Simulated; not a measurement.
# HoAs3Pd: one candidate of a structure search

Where does this trial cell of HoAs3Pd go when cell and atoms are let free?

Computed with an electronic-structure code (DFT PBE, scalar-relativistic, plane waves, PAW; 4f electrons in the core of a trivalent norm-conserving potential, unless a step's input says otherwise).

## Step 1: Starting point

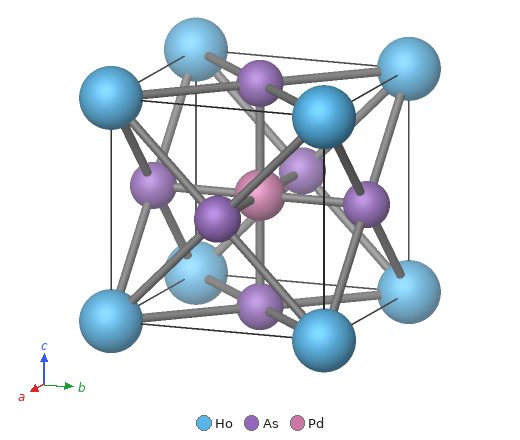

Start, viewed slightly off an axis; holmium blue, arsenic purple, palladium pink. Atoms on the faces are drawn again on the opposite ones.

Structure file:

```cif
data_structure
_symmetry_space_group_name_H-M 'Pm-3m'
_symmetry_Int_Tables_number 221
_cell_length_a 5.1574
_cell_length_b 5.1574
_cell_length_c 5.1574
_cell_angle_alpha 90.000
_cell_angle_beta 90.000
_cell_angle_gamma 90.000
_cell_volume 137.18
loop_
_atom_site_label
_atom_site_type_symbol
_atom_site_symmetry_multiplicity
_atom_site_Wyckoff_symbol
_atom_site_fract_x
_atom_site_fract_y
_atom_site_fract_z
_atom_site_occupancy
Ho1 Ho 1 a 0.00000 0.00000 0.00000 1
As1 As 3 c 0.00000 0.50000 0.50000 1
Pd1 Pd 1 b 0.50000 0.50000 0.50000 1
```

The cell is invented: random cell by space group and Wyckoff sites (Pm-3m, No. 221). Its size is a rough estimate.

## Step 2: A first look at the guess

The input, input.yaml:

```yaml
crystal:
  lattice:
    - [5.15737261, 0.0, 0.0]
    - [0.0, 5.15737261, 0.0]
    - [0.0, 0.0, 5.15737261]
  atoms:
    - { symbol: Ho, position: [0.0, 0.0, 0.0] }
    - { symbol: As, position: [0.0, 0.5, 0.5] }
    - { symbol: As, position: [0.5, 0.0, 0.5] }
    - { symbol: As, position: [0.5, 0.5, 0.0] }
    - { symbol: Pd, position: [0.5, 0.5, 0.5] }
basis:
  ecutwfc: 690
kpoints:
  mp_grid: { grid: [4, 4, 4] }
hamiltonian:
  xc: pbe
  pseudopotentials:
    kind: paw
    paw: { Ho: "pseudopotentials/pbe/nc/lanthanide_3plus/Ho.nc.paw" }
scf:
  occupations: { method: gaussian, width: 0.1 }
  lower_state_search: "off"
output:
  forces: true
  stress: true
  eigenvalues: true
```

Launch:

```sh
$ dft run input.yaml --threads 1 --pin off --max-ram 2560MiB --backend cpu --events-out ev --progress --plain --runs-dir out
```

What it wrote (excerpt; [...] marks lines left out):

```text
[...]
SCF converged after 11 iterations
Free energy (F): -22742.147763 eV
[...]
E sigma→0 (E₀):  -22742.134112 eV
Entropy (-TS):   -0.027301 eV (-5.460 meV/atom)
Fermi energy:    8.607551 eV
[...]
--- Forces (eV/Å), atoms counted from 1 ---
  atom   1  Ho    -0.00000000     0.00000000     0.00000000
  atom   2  As    -0.00000000     0.00000000    -0.00000000
  atom   3  As     0.00000000     0.00000000     0.00000000
  atom   4  As    -0.00000000     0.00000000     0.00000000
  atom   5  Pd     0.00000000     0.00000000     0.00000000
[...]
--- Stress (GPa, compression-positive) ---
       -9.312721      -0.000000       0.000000
       -0.000000      -9.312721       0.000000
        0.000000       0.000000      -9.312721
  P = ⅓ Tr σ = -9.3127 GPa (-93.127 kbar)
--- Band table (eV; the first three rows and the last of 10) ---
[...]
```

Wall time 9.1 s (1 thread of Intel Xeon at 2.70GHz, shared host); peak memory 0.5 GiB.

The probe gives pressure -9.3 GPa, largest force 0.00 eV/Å, gap on this mesh none (metal). A guess like this is first relaxed loosely on the coarse mesh.

[end of part 1 of 3]
